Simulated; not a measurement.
# Simulated STM of Ir(110)-(3x1)-Au, longbridge site

What would an STM show on Ir(110)-(3x1)-Au, longbridge site at several biases?

Calculated with an electronic-structure code; plane-wave DFT, PBE-D3(BJ), built-in PAW, in the first sound run; inputs show where later runs differ.

## Step 1: Starting point

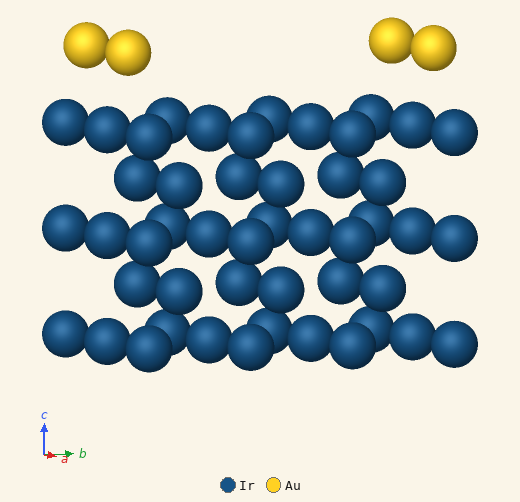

The starting structure, seen from the side, with the c axis up (iridium blue, gold yellow). 2×1×1 cells are drawn. Some periodic images of atoms are drawn too.

The cell holds 16 atoms: 15 Ir and 1 Au. Its edges and angles: a = 3.840 Å, b = 8.146 Å, c = 24.503 Å, α = 90.0°, β = 90.0°, γ = 90.0°. Vacuum lies along c.

## Step 2: Relaxing the slab

The structure is relaxed first, because levels and dipoles at a surface follow the positions of the outer atoms.

File input.yaml:

```yaml
crystal:
  lattice:
    - [3.84, 0.0, 0.0]
    - [0.0, 8.1458701193, 0.0]
    - [0.0, 0.0, 24.5026360633]
  atoms:
    - { symbol: Ir, position: [0.0, 0.0, 0.3469014508] }
    - { symbol: Ir, position: [0.0, 0.33333333, 0.3469014508] }
    - { symbol: Ir, position: [0.0, 0.66666667, 0.3469014508] }
    - { symbol: Ir, position: [0.5, 0.16666667, 0.4023095717] }
    - { symbol: Ir, position: [0.5, 0.5, 0.4023095717] }
    - { symbol: Ir, position: [0.5, 0.83333333, 0.4023095717] }
    - { symbol: Ir, position: [0.0, 0.0, 0.4577176925] }
    - { symbol: Ir, position: [0.0, 0.33333333, 0.4577176925] }
    - { symbol: Ir, position: [0.0, 0.66666667, 0.4577176925] }
    - { symbol: Ir, position: [0.5, 0.16666667, 0.5131258134] }
    - { symbol: Ir, position: [0.5, 0.5, 0.5131258134] }
    - { symbol: Ir, position: [0.5, 0.83333333, 0.5131258134] }
    - { symbol: Ir, position: [0.0, 0.0, 0.5685339342] }
    - { symbol: Ir, position: [0.0, 0.33333333, 0.5685339342] }
    - { symbol: Ir, position: [0.0, 0.66666667, 0.5685339342] }
    - { symbol: Au, position: [0.5, 0.0, 0.6530985492] }
kpoints:
  mp_grid: { grid: [7, 4, 1] }
hamiltonian:
  xc: pbe
  dispersion: d3bj
scf:
  occupations: { method: fermi_dirac, width: 0.1 }
  convergence: { dr2_threshold: 1.0e-08 }
efield:
  axis: 3
  dipole_correction: true
  ramp_position: 0.97
  ramp_width: 0.06
relax:
  f_tol: 0.015
  max_steps: 90
  constraints: [{ sites: [0, 1, 2, 3, 4, 5] }]
output:
  write_potential: true
  write_density: true
  volumetric_format: npy
```

On the command line:

```
dft run input.yaml --threads 4 --pin off --max-ram 6144MiB --backend cpu --events-out ev --progress --plain --runs-dir out
```

Numbers of over 12 decimals in the logs are rounded to 6 here.

The log of the run:

```text
Engine: dft, x86_64-unknown-linux-gnu
Pseudopotentials: kind: paw
Pseudopotential: Ir, paw, valence charge 17, recommended cutoff 420 eV (normal), Ir.paw
Pseudopotential: Au, paw, valence charge 19, recommended cutoff 420 eV (normal), Au.paw
Functional definition: PBE
  parameter kappa = 0.804
  parameter beta = 0.066725
  exchange = pbe_x(kappa = kappa, mu = beta*pi^2/3)
  correlation = pbe_c(beta = beta)
Crystal: 16 atoms, lattice volume = 766.446 Å³
Basis set: ecut = 420 eV, 15023 PW (Γ), exchange–correlation on 54×120×360 points (8 copies of the dense FFT grid, shifted against one another)
Bands: 165, of which v1, the nominal top of the filled ones, is band 137 counted from 1 (136 counted from 0)
Symmetry: 4 space group operations
Space group: Pmm2 (ITA 25), of the structure as read, at distance tolerance 9.2e-5 Å
k-points: 12 of 28
Non-local potential: Ir, projectors of the file, l = 0: 3, l = 1: 2, l = 2: 2, l = 3: 1
Non-local potential: Au, projectors of the file, l = 0: 3, l = 1: 2, l = 2: 2, l = 3: 1
PAW form: soft (Blöchl's): semilocal exchange-correlation on the pseudo side does not see the compensation charge
PAW one-centre angular grid: Ir, 590 points (default); XC on 64 Gauss nodes
PAW one-centre angular grid: Au, 590 points (default); XC on 64 Gauss nodes
Initial density: superposition of atomic densities (neutral atoms: chi_scale 0, normalization atom), corrected by the library's trained network
Initial wavefunctions: pseudopotential atomic-orbital guess
Functional: x = pbe(κ = 0.804, μ = 0.219515), c = pbe(β = 0.066725)
SCF iter   1: F=—  HF=-192174.973690 eV  |F-HF|=—  |Δ(HF+E_count)|=         —  Δρ=5.86e-3  dr2=4.04e-1  ethr=1.77e-3  p=0.040 e·Å  D=9.37e-3 V/Å  ΔV_dip=-0.23 eV  dr2_dipole=6.13e-4  V_vac-E_F(+/−)=4.59/4.82 eV  ⟨swp⟩=7.8  Hψ=8409  notcnv=0  defer=38
efield: sawtooth ramp at fractional position 0.9700 (set: `efield.ramp_position`, or a place that a band, a saddle search or an elastic batch's reference lends), width 0.0600; the density the first Hamiltonian is built on has a dipole p = 0.040 e·Å; the dipole correction subtracts the counter field D = 9.37e-3 V/Å, which shifts the + side's vacuum level by -0.23 eV against the − side's; the planar-averaged density in the ramp window peaks in size at 1.2e-5 e/Å³
preconditioner: auto → LDOS  [metal: Δε(μ)=0.017 eV  Ē_g=5.723 eV  σ=0.100 eV  W_gap=0.04  n_scr=158 (ndim 8)  ℏωp=16.2 eV  f_vac=0.612  D(μ)=23.00/eV (n_scr^D=174)  β→1.0]
SCF iter   2: F=—  HF=-192174.968999 eV  |F-HF|=—  |Δ(HF+E_count)|=   4.69e-3  Δρ=2.77e-3  dr2=5.04e-2  ethr=1.47e-4  p=0.019 e·Å  D=4.50e-3 V/Å  ΔV_dip=-0.11 eV  dr2_dipole=4.25e-5  V_vac-E_F(+/−)=4.92/5.03 eV  ⟨swp⟩=2.3  Hψ=3437  notcnv=0  defer=55
SCF iter   3: F=—  HF=-192174.960979 eV  |F-HF|=—  |Δ(HF+E_count)|=   8.02e-3  Δρ=1.00e-3  dr2=1.53e-2  ethr=1.84e-5  p=0.029 e·Å  D=6.73e-3 V/Å  ΔV_dip=-0.16 eV  dr2_dipole=7.36e-5  V_vac-E_F(+/−)=4.86/5.03 eV  ⟨swp⟩=2.9  Hψ=3545  notcnv=0  defer=55
SCF iter   4: F=—  HF=-192174.958265 eV  |F-HF|=—  |Δ(HF+E_count)|=   2.71e-3  Δρ=3.74e-4  dr2=1.49e-3  ethr=5.57e-6  p=0.029 e·Å  D=6.85e-3 V/Å  ΔV_dip=-0.17 eV  dr2_dipole=4.04e-7  V_vac-E_F(+/−)=4.89/5.06 eV  ⟨swp⟩=3.1  Hψ=3198  notcnv=0  defer=55
SCF iter   5: F=—  HF=-192174.958030 eV  |F-HF|=—  |Δ(HF+E_count)|=   2.35e-4  Δρ=1.02e-4  dr2=2.31e-4  ethr=5.43e-7  p=0.029 e·Å  D=6.95e-3 V/Å  ΔV_dip=-0.17 eV  dr2_dipole=3.78e-6  V_vac-E_F(+/−)=4.90/5.07 eV  ⟨swp⟩=2.0  Hψ=2943  notcnv=0  defer=55
SCF iter   6: F=—  HF=-192174.958024 eV  |F-HF|=—  |Δ(HF+E_count)|=   6.77e-6  Δρ=3.83e-5  dr2=2.60e-5  ethr=8.41e-8  p=0.030 e·Å  D=7.18e-3 V/Å  ΔV_dip=-0.18 eV  dr2_dipole=1.18e-6  V_vac-E_F(+/−)=4.90/5.08 eV  ⟨swp⟩=2.1  Hψ=2850  notcnv=0  defer=55
SCF iter   7: F=—  HF=-192174.958015 eV  |F-HF|=—  |Δ(HF+E_count)|=   8.32e-6  Δρ=1.22e-5  dr2=3.17e-6  ethr=9.50e-9  p=0.031 e·Å  D=7.21e-3 V/Å  ΔV_dip=-0.18 eV  dr2_dipole=8.19e-8  V_vac-E_F(+/−)=4.91/5.08 eV  ⟨swp⟩=2.0  Hψ=3004  notcnv=0  defer=55
SCF iter   8: F=—  HF=-192174.957719 eV  |F-HF|=—  |Δ(HF+E_count)|=   2.96e-4  Δρ=4.18e-6  dr2=2.13e-7  ethr=1.16e-9  p=0.031 e·Å  D=7.24e-3 V/Å  ΔV_dip=-0.18 eV  dr2_dipole=4.68e-9  V_vac-E_F(+/−)=4.91/5.08 eV  ⟨swp⟩=2.0  Hψ=2756  notcnv=0  defer=55
SCF iter   9: F=—  HF=-192174.957719 eV  |F-HF|=—  |Δ(HF+E_count)|=   3.60e-7  Δρ=1.40e-6  dr2=2.64e-8  ethr=7.79e-11  p=0.031 e·Å  D=7.24e-3 V/Å  ΔV_dip=-0.18 eV  dr2_dipole=1.31e-12  V_vac-E_F(+/−)=4.91/5.08 eV  ⟨swp⟩=2.1  Hψ=3165  notcnv=0  defer=55
SCF iter  10: F=-192174.957720 eV  HF=-192174.957720 eV  |F-HF|=1.91e-8  |Δ(HF+E_count)|=   5.01e-8  Δρ=5.00e-7  dr2=3.26e-9  ethr=3.65e-12  p=0.031 e·Å  D=7.24e-3 V/Å  ΔV_dip=-0.18 eV  dr2_dipole=3.70e-11  V_vac-E_F(+/−)=4.91/5.08 eV  ⟨swp⟩=10.2  Hψ=13632  notcnv=0
SCF 1 converged in 10 iterations: F = -192174.957720 eV  dr2 = 3.26e-9
  greatest PAW one-centre occupation: 1.000 electrons in one spin orbital (limit 2), on the Au atom at site 15 (counted from 0), in its partial waves of l = 0
relax step   1: F+E_penalty+E_count = -192174.95771954 eV  Δ(F+E_penalty+E_count) = +0.000e0 eV  max|allowed force component| = 1.602e0 eV/Å  Δτ_max = 0.0000 Å  (10 SCF iters, accepted)
Initial density: handed on by an earlier stage of this run
Initial wavefunctions: those handed on with the density
iter 1 solved again at ethr=2.03e-3 eV; its pass at ethr=3.10e-3 eV (dr2=5.55e0 eV) is discarded
SCF iter   1: F=—  HF=-192175.607020 eV  |F-HF|=—  |Δ(HF+E_count)|=         —  Δρ=1.11e-2  dr2=4.66e0  ethr=2.03e-3  p=0.031 e·Å  D=7.24e-3 V/Å  ΔV_dip=-0.18 eV  dr2_dipole=1.23e0  V_vac-E_F(+/−)=4.87/5.05 eV  ⟨swp⟩=1.1  Hψ=6462  notcnv=0  defer=55
efield: sawtooth ramp at fractional position 0.9700 (set: `efield.ramp_position`, or a place that a band, a saddle search or an elastic batch's reference lends), width 0.0600; the density the first Hamiltonian is built on has a dipole p = 0.031 e·Å; the dipole correction subtracts the counter field D = 7.24e-3 V/Å, which shifts the + side's vacuum level by -0.18 eV against the − side's; the planar-averaged density in the ramp window peaks in size at 3.7e-6 e/Å³
preconditioner: auto → LDOS  [metal: Δε(μ)=0.015 eV  Ē_g=5.876 eV  σ=0.100 eV  W_gap=0.04  n_scr=158 (ndim 8)  ℏωp=16.2 eV  f_vac=0.618  D(μ)=23.28/eV (n_scr^D=174)  β→1.0]
SCF iter   2: F=—  HF=-192175.485693 eV  |F-HF|=—  |Δ(HF+E_count)|=   1.21e-1  Δρ=3.71e-3  dr2=1.41e-1  ethr=1.70e-3  p=0.026 e·Å  D=6.10e-3 V/Å  ΔV_dip=-0.15 eV  dr2_dipole=6.31e-5  V_vac-E_F(+/−)=4.91/5.06 eV  ⟨swp⟩=2.3  Hψ=2557  notcnv=0  defer=55
[...]
relax step   4: F+E_penalty+E_count = -192175.60081642 eV  Δ(F+E_penalty+E_count) = -1.007e-2 eV  max|allowed force component| = 1.187e-1 eV/Å  Δτ_max = 0.0197 Å  (8 SCF iters, accepted)
[...]
relax step   5: F+E_penalty+E_count = -192175.60237176 eV  Δ(F+E_penalty+E_count) = -1.555e-3 eV  max|allowed force component| = 2.377e-2 eV/Å  Δτ_max = 0.0162 Å  (8 SCF iters, accepted)
SCF iter   1: F=—  HF=-192175.602852 eV  |F-HF|=—  |Δ(HF+E_count)|=         —  Δρ=1.92e-4  dr2=6.93e-4  ethr=8.01e-7  p=0.017 e·Å  D=3.93e-3 V/Å  ΔV_dip=-0.10 eV  dr2_dipole=9.13e-5  V_vac-E_F(+/−)=4.88/4.98 eV  ⟨swp⟩=2.4  Hψ=3380  notcnv=0  defer=53
efield: sawtooth ramp at fractional position 0.9700 (set: `efield.ramp_position`, or a place that a band, a saddle search or an elastic batch's reference lends), width 0.0600; the density the first Hamiltonian is built on has a dipole p = 0.017 e·Å; the dipole correction subtracts the counter field D = 3.93e-3 V/Å, which shifts the + side's vacuum level by -0.10 eV against the − side's; the planar-averaged density in the ramp window peaks in size at 3.6e-6 e/Å³
preconditioner: auto → LDOS  [metal: Δε(μ)=0.004 eV  Ē_g=5.921 eV  σ=0.100 eV  W_gap=0.01  n_scr=158 (ndim 8)  ℏωp=16.2 eV  f_vac=0.620  D(μ)=22.83/eV (n_scr^D=170)  β→1.0]
SCF iter   2: F=—  HF=-192175.602807 eV  |F-HF|=—  |Δ(HF+E_count)|=   4.43e-5  Δρ=6.09e-5  dr2=4.02e-5  ethr=2.53e-7  p=0.017 e·Å  D=3.92e-3 V/Å  ΔV_dip=-0.10 eV  dr2_dipole=2.49e-8  V_vac-E_F(+/−)=4.88/4.98 eV  ⟨swp⟩=2.0  Hψ=3132  notcnv=0  defer=53
SCF iter   3: F=—  HF=-192175.602818 eV  |F-HF|=—  |Δ(HF+E_count)|=   1.09e-5  Δρ=3.60e-5  dr2=2.13e-5  ethr=1.47e-8  p=0.017 e·Å  D=3.92e-3 V/Å  ΔV_dip=-0.10 eV  dr2_dipole=2.43e-7  V_vac-E_F(+/−)=4.88/4.98 eV  ⟨swp⟩=2.6  Hψ=3556  notcnv=0  defer=53
SCF iter   4: F=—  HF=-192175.602469 eV  |F-HF|=—  |Δ(HF+E_count)|=   3.50e-4  Δρ=1.46e-5  dr2=3.01e-6  ethr=7.79e-9  p=0.017 e·Å  D=3.91e-3 V/Å  ΔV_dip=-0.10 eV  dr2_dipole=1.13e-7  V_vac-E_F(+/−)=4.88/4.98 eV  ⟨swp⟩=2.6  Hψ=2969  notcnv=0  defer=53
SCF iter   5: F=—  HF=-192175.602469 eV  |F-HF|=—  |Δ(HF+E_count)|=   6.61e-8  Δρ=4.06e-6  dr2=3.17e-7  ethr=1.10e-9  p=0.017 e·Å  D=3.91e-3 V/Å  ΔV_dip=-0.10 eV  dr2_dipole=9.16e-9  V_vac-E_F(+/−)=4.88/4.98 eV  ⟨swp⟩=2.2  Hψ=3050  notcnv=0  defer=53
SCF iter   6: F=—  HF=-192175.602469 eV  |F-HF|=—  |Δ(HF+E_count)|=   1.25e-7  Δρ=8.57e-7  dr2=1.01e-8  ethr=3.65e-12  p=0.017 e·Å  D=3.90e-3 V/Å  ΔV_dip=-0.10 eV  dr2_dipole=1.32e-11  V_vac-E_F(+/−)=4.88/4.98 eV  ⟨swp⟩=9.2  Hψ=16157  notcnv=0
SCF iter   7: F=-192175.602469 eV  HF=-192175.602469 eV  |F-HF|=6.11e-9  |Δ(HF+E_count)|=   2.90e-8  Δρ=2.93e-7  dr2=1.28e-9  ethr=3.65e-12  p=0.017 e·Å  D=3.90e-3 V/Å  ΔV_dip=-0.10 eV  dr2_dipole=5.36e-13  V_vac-E_F(+/−)=4.88/4.98 eV  ⟨swp⟩=9.0  Hψ=12726  notcnv=0
SCF 6 converged in 7 iterations: F = -192175.602469 eV  dr2 = 1.28e-9
relax step   6: F+E_penalty+E_count = -192175.60246872 eV  Δ(F+E_penalty+E_count) = -9.696e-5 eV  max|allowed force component| = 7.088e-3 eV/Å  Δτ_max = 0.0052 Å  (7 SCF iters, accepted)
NSCF: frozen V_eff on 12 k-points
the band table was solved once a step of the walk had ended and its energy, with any forces and stress, was formed, with the checks that follow a solve (9109 applications of the Hamiltonian). They found nothing against the state; the energy, forces and stress were not computed again (output.eigenvalues in the input reference)
WARN: The output density's exchange-correlation potential varies sharply where the density is thin. Do not read a vacuum level from v_tot or v_xc, or from such a field of the output density. On a cell that repeats whose density bears no net charge and no dipole along the vacuum's axis use v_es (v_loc + v_h of the components); under efield.dipole_correction with no amplitude use v_es + v_field, which holds any externa [...]
SCF converged after 7 iterations
Free energy (F): -192175.602469 eV
Harris-Foulkes:  -192175.602469 eV  (|F-HF|=6.11e-9)
Internal energy: -192174.870637 eV  (E = F + TS)
E sigma→0 (E₀):  -192175.236553 eV
Entropy (-TS):   -0.731832 eV (-45.739 meV/atom)
Fermi energy:    4.102897 eV
Dipole field:    D = 0.003902 V/Å  (p = 0.016529 e·Å, saw-weighted, corrected)
Work function:   Φ+ = 4.8804 eV   Φ− = 4.9761 eV
Levels:          The Fermi level and band energies are counted from a zero that moves with the ramp; work functions are not
--- Per-component energies (eV) ---
  E_band       = -7159.349823
  E_kinetic    = 9930.169794
  E_local      = -448349.439220  (includes V_loc(G=0)·N_el)
  E_nonlocal   = 1172.847689
  E_hartree    = 219341.394053
  E_xc         = -4230.211536
  E_vxc        = -4752.452757  (∫ρ·V_xc dr)
  E_paw        = -148060.213121  (= ΣΔE_a)
  E_vpaw       = -3844.069689  (= ΣTr[D̂ρ^β])
  E_aug_tail   = 0.002319  (compensation charges beyond the density's cutoff)
  E_efield     = 0.000032  (sawtooth field / dipole correction)
  E_vefield    = 0.808316  (∫n·V_field dr)
  E_ewald      = 178028.377958
  E_disp       = -7.798607  (pairwise vdW)
  E_smearing   = -0.731832  (= −TS)
  E_closure    = -0.000000  (closes the sum)
  Σ components = -192175.602469   (vs F -192175.602469, Δ=0.00e0)
--- Forces (eV/Å), atoms counted from 1 ---
  atom   1  Ir     0.00000000     0.00000000     1.05442297
  atom   2  Ir     0.00000000    -0.06891888     1.27377310
  atom   3  Ir     0.00000000     0.06891888     1.27377310
  atom   4  Ir     0.00000000    -0.07957744    -1.21460352
  atom   5  Ir     0.00000000     0.00000000    -1.16888976
  atom   6  Ir     0.00000000     0.07957744    -1.21460352
  atom   7  Ir     0.00000000     0.00000000     0.00584824
  atom   8  Ir     0.00000000     0.00663101    -0.00325578
  atom   9  Ir     0.00000000    -0.00663101    -0.00325578
  atom  10  Ir     0.00000000     0.00177455     0.00194767
  atom  11  Ir     0.00000000     0.00000000    -0.00361765
  atom  12  Ir     0.00000000    -0.00177455     0.00194767
  atom  13  Ir     0.00000000     0.00000000     0.00708798
  atom  14  Ir     0.00000000     0.00440182    -0.00337254
  atom  15  Ir     0.00000000    -0.00440182    -0.00337254
  atom  16  Au     0.00000000     0.00000000    -0.00383867
  max |Σ_I F_I| component: 9.03e-6 eV/Å
--- Band table (eV; the first three rows and the last of 12) ---
  k-point 0: bands = [... 133 lower, 3.8438, 3.8520, 4.1297, 4.1797, 4.4005, 4.4251, 4.4395, 4.5012, ... 24 higher]
  k-point 1: bands = [... 133 lower, 3.8884, 3.9950, 4.0355, 4.0858, 4.1610, 4.3461, 4.3701, 4.5034, ... 24 higher]
  k-point 2: bands = [... 133 lower, 3.8049, 3.8872, 4.0458, 4.1941, 4.2295, 4.2401, 4.2509, 4.3284, ... 24 higher]
  k-point 11: bands = [... 133 lower, 3.6794, 3.7447, 3.8768, 4.0220, 4.1080, 4.1720, 4.3994, 4.5495, ... 24 higher]
--- Relaxed structure (6 steps of the walk, 6 accepted, 0 SCFs on fresh bases) ---
  F+E_penalty+E_count = -192175.60246872 eV   max|allowed force component| = 7.088e-3 eV/Å
  atoms:
    - { symbol: Ir, position: [0.0, 0.0, 0.3469014508] }
    - { symbol: Ir, position: [0.0, 0.33333333, 0.3469014508] }
    - { symbol: Ir, position: [0.0, 0.666667, 0.3469014508] }
    - { symbol: Ir, position: [0.5, 0.16666667, 0.4023095717] }
    - { symbol: Ir, position: [0.5, 0.5, 0.4023095717] }
    - { symbol: Ir, position: [0.5, 0.83333333, 0.4023095717] }
    - { symbol: Ir, position: [0.0, 0.0, 0.455235] }
    - { symbol: Ir, position: [0, 0.333364, 0.455024] }
    - { symbol: Ir, position: [0, 0.666636, 0.455024] }
    - { symbol: Ir, position: [0.5, 0.167054, 0.514485] }
    - { symbol: Ir, position: [0.5, 0.5, 0.516813] }
    - { symbol: Ir, position: [0.5, 0.832946, 0.514485] }
    - { symbol: Ir, position: [0.0, 0.0, 0.564760] }
    - { symbol: Ir, position: [0, 0.333894, 0.562659] }
    - { symbol: Ir, position: [0, 0.666106, 0.562659] }
    - { symbol: Au, position: [0.5, 0.0, 0.637785] }
```

Elapsed: 3.3 min, on 4 threads of Intel Xeon Platinum 8488C (Sapphire Rapids), shared host; peak memory 3 GiB.

Step by step:

```tsv
step	energy less that of the first step (eV)	largest force component (eV/Å)
1	0.0000	1.6024
2	-0.4987	0.9062
3	-0.6330	0.3123
4	-0.6431	0.1187
5	-0.6447	0.0238
6	-0.6447	0.0071
```

The run keeps the 4 symmetry operations that it works with, so distortions that break them were not tested.

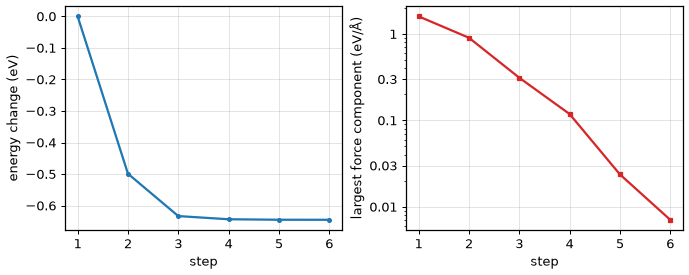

Energy and largest force along the relaxation.

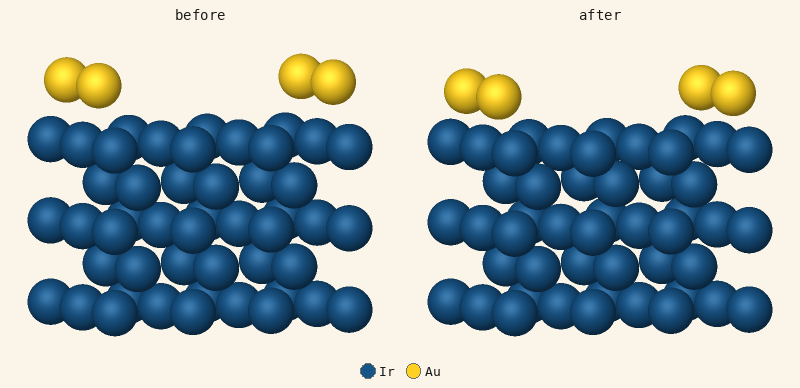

Before and after, at one scale.

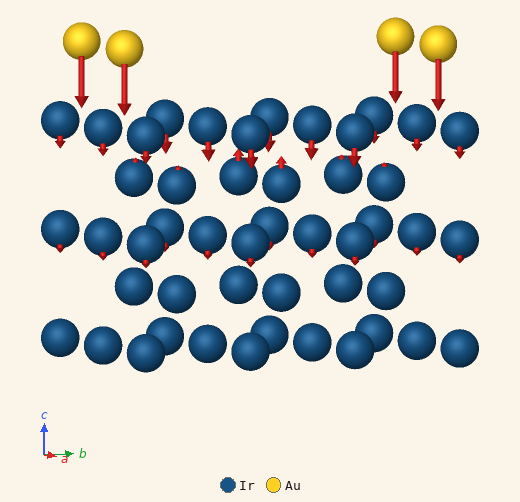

Displacements in the relaxation, exaggerated; the longest in the cell stands for 0.38 Å. 2×1×1 cells are drawn. Some periodic images of atoms are drawn too.

The atoms that moved most (Å):

```tsv
atom	dx	dy	dz	length
Au16	0.000	0.000	-0.375	0.375
Ir14	0.000	0.005	-0.144	0.144
Ir15	0.000	-0.005	-0.144	0.144
Ir13	0.000	0.000	-0.092	0.092
Ir11	0.000	0.000	0.090	0.090
Ir8	0.000	0.000	-0.066	0.066
Ir9	0.000	0.000	-0.066	0.066
Ir7	0.000	0.000	-0.061	0.061
```

Final coordinates:

```cif
data_structure
_symmetry_space_group_name_H-M 'P 1'
_symmetry_Int_Tables_number 1
_cell_length_a 3.8400
_cell_length_b 8.1459
_cell_length_c 24.5026
_cell_angle_alpha 90.000
_cell_angle_beta 90.000
_cell_angle_gamma 90.000
_cell_volume 766.45
loop_
_atom_site_label
_atom_site_type_symbol
_atom_site_fract_x
_atom_site_fract_y
_atom_site_fract_z
_atom_site_occupancy
Ir1 Ir 0.00000 0.00000 0.34690 1
Ir2 Ir 0.00000 0.33333 0.34690 1
Ir3 Ir 0.00000 0.66667 0.34690 1
Ir4 Ir 0.50000 0.16667 0.40231 1
Ir5 Ir 0.50000 0.50000 0.40231 1
Ir6 Ir 0.50000 0.83333 0.40231 1
Ir7 Ir 0.00000 0.00000 0.45524 1
Ir8 Ir 0.00000 0.33336 0.45502 1
Ir9 Ir 0.00000 0.66664 0.45502 1
Ir10 Ir 0.50000 0.16705 0.51449 1
Ir11 Ir 0.50000 0.50000 0.51681 1
Ir12 Ir 0.50000 0.83295 0.51449 1
Ir13 Ir 0.00000 0.00000 0.56476 1
Ir14 Ir 0.00000 0.33389 0.56266 1
Ir15 Ir 0.00000 0.66611 0.56266 1
Au16 Au 0.50000 0.00000 0.63778 1
```

This step gave:

* energy at zero smearing: -192175.2366 eV
* work function, upper face: 4.880 eV
* work function, lower face: 4.976 eV
* dipole along the normal: 0.01653 e·Å
* step between the vacuum levels: -0.09562 eV

The relaxation took 6 steps and lowered the energy by 0.64 eV; the largest force on the free atoms ends at 0.0071 eV/Å.

The work function of the upper face is 4.88 eV.

(Part 1 of 3 ends here.)

[Logs are printed without paths, hosts, clocks, repeated set-up lines and the standing remarks that a program may print on its own settings, such as how far it seeks lower states.]

[Hosts, paths, dates, database ids (printed as entryN), source tags and the programs' standing remarks are cut or masked in the printed files.]
